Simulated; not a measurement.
This input was run:

```
crystal:
  lattice:
    - [0.0, 2.9626424029, 2.9626424029]
    - [2.9626424029, 0.0, 2.9626424029]
    - [2.9626424029, 2.9626424029, 0.0]
  atoms:
    - { symbol: Ir, position: [0.25, 0.25, 0.25] }
    - { symbol: Ir, position: [0.5, 0.5, 0.5] }
    - { symbol: Ir, position: [0.75, 0.75, 0.75] }
basis:
  ecutwfc: 420
kpoints:
  mp_grid: { grid: [14, 14, 14] }
  band_path:
    path:
      - [[0.0, 0.0, 0.0], [0.5, 0.0, 0.5], [0.625, 0.25, 0.625]]
      - [[0.375, 0.375, 0.75], [0.0, 0.0, 0.0], [0.5, 0.5, 0.5], [0.5, 0.25, 0.75], [0.5, 0.0, 0.5]]
    npoints: 14
hamiltonian:
  xc: pbe
scf:
  occupations: { method: gaussian, width: 0.1 }
  n_extra_bands: 7
output:
  forces: true
  stress: true
  eigenvalues: true
  populations: true
  dos: { projected: true, de: 0.02, nscf_kmesh: { grid: [17, 17, 17] } }
  bader: true
```

Command:
```bash
dft run input.yaml --threads 1 --pin off --max-ram 2560MiB --backend cpu --events-out ev --progress --plain --runs-dir out
```

What does the calculation give for the electronic structure? The path is Γ–X–U|K–Γ–L–W–X.

A metal: 3 bands cross the Fermi level along this path. Bands cross the Fermi level on every line of the path. At X the nearest levels lie 0.66 eV below and 0.43 eV above the Fermi level. The density of states at the Fermi level isn't well fixed here: it changes fast, and within 0.3 eV it runs from 2.6 to 6.1 per eV and cell.

The structure is an invented one, so it need not be a known or stable phase. Spin-orbit coupling is left out, which matters for Ir. The run has no spin polarisation, and a density of states this high at the Fermi level may favour a magnetic state.

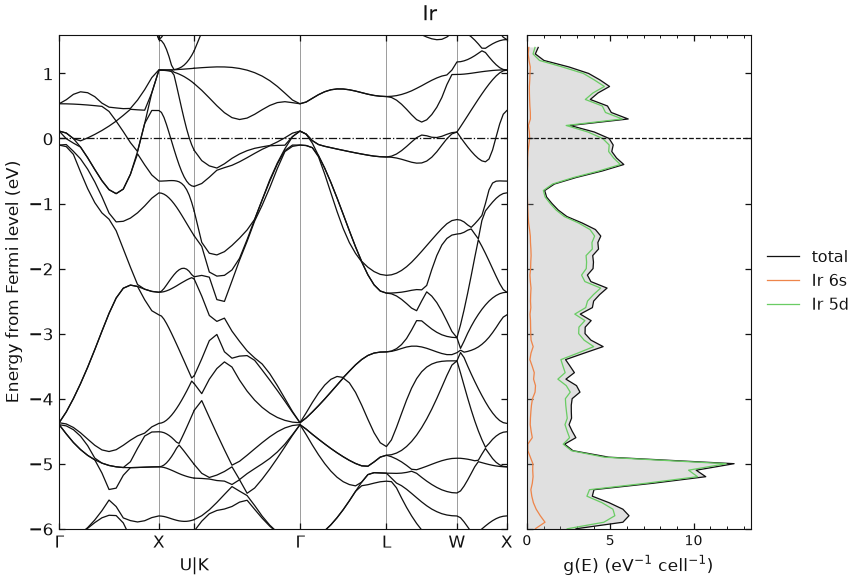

Band structure and density of states. Energies are counted from the Fermi level. The partial curves are projected on Löwdin-orthogonalised atomic shells.

The PBE single point behind this (3 atoms in its input) took 76 s on one thread of Intel Xeon at 2.5 GHz (Skylake/Cascade Lake), with a peak memory of 0.46 GiB. The host was shared, so the time is rough. The program was a development build.
